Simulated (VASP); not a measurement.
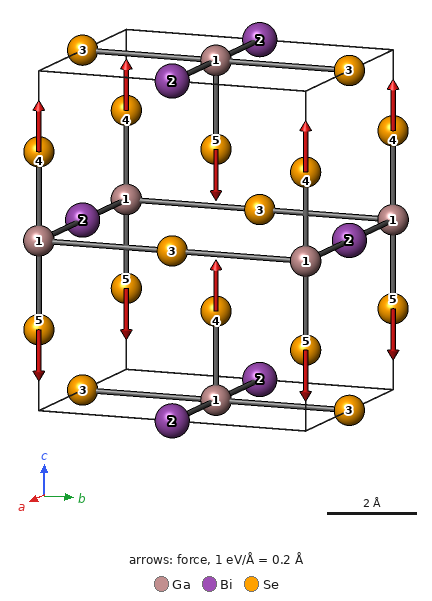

Starting geometry of a crystal of GaBiSe$_{3}$ (a generated structure, set up in Immm) with the computed forces as red arrows. A ball-and-stick model of the conventional cell (2 times the calculation's cell), seen slightly off an axis. Lengths and directions refer to the drawn axes.

The run lets cell and atoms move.

Level of theory: VASP 6.6.1, Kohn-Sham DFT of a periodic cell, PBE, VASP PAW PBE potentials, recommended.

Input file:
```
PREC = Normal
ENCUT = 520
EDIFF = 1E-4
ISMEAR = 0
SIGMA = 0.15
LREAL = False
LASPH = True
NELM = 60
ALGO = Fast
ISIF = 3
LWAVE = False
LCHARG = False
GGA = PE
IBRION = 2
NSW = 24
EDIFFG = -0.08
```

Command:
```bash
cat potpaw_PBE.64/Ga_d/POTCAR potpaw_PBE.64/Bi_d/POTCAR potpaw_PBE.64/Se/POTCAR > POTCAR
mpirun -np 1 vasp_std > vasp.out
```

Question: Is this structure relaxed? If not, where do the atoms go?

Answer: It isn't relaxed: the largest force vector, on Se atoms, is 6.00 eV/Å. The atoms end up moving mostly along the starting forces (cosine between the two patterns 1.00). Over 15 geometry steps the energy falls by 643 meV per atom. The largest force component goes from 6 to 0.03 eV/Å. Pressure: 9.73 GPa at the start and −0.12 GPa at the end. The largest moves relative to the cell, 0.41 Å, are those of Se4 and Se5. Se4 goes along +c. Bi and Ga stay in place. The drawn cell changes as follows: a 5.286 → 5.809 Å (+9.9 %), b 6.475 → 5.188 Å (−19.9 %), c 7.796 → 8.248 Å (+5.8 %); the volume changes by −6.8 %. Some distances before and after: Bi2–Se4 3.732 → 3.024 Å, Ga1–Se3 3.237 → 2.594 Å, Se4–Se5 3.714 → 3.109 Å, Ga1–Se4 2.041 → 2.570 Å. New near contacts form, among them: Bi2–Se4 (3.73 → 3.02 Å), Bi2–Se5 (3.73 → 3.02 Å). The space group stays Immm (No. 71). It ran on 1 thread of Intel(R) Xeon(R) Platinum 8488C (Sapphire Rapids), on a shared host.

The PBE cell relaxation behind this (5 atoms in its input) needed 5.1 min of wall time on one MPI rank of Intel Xeon Platinum 8488C (Sapphire Rapids). The machine was shared, so the time is rough.
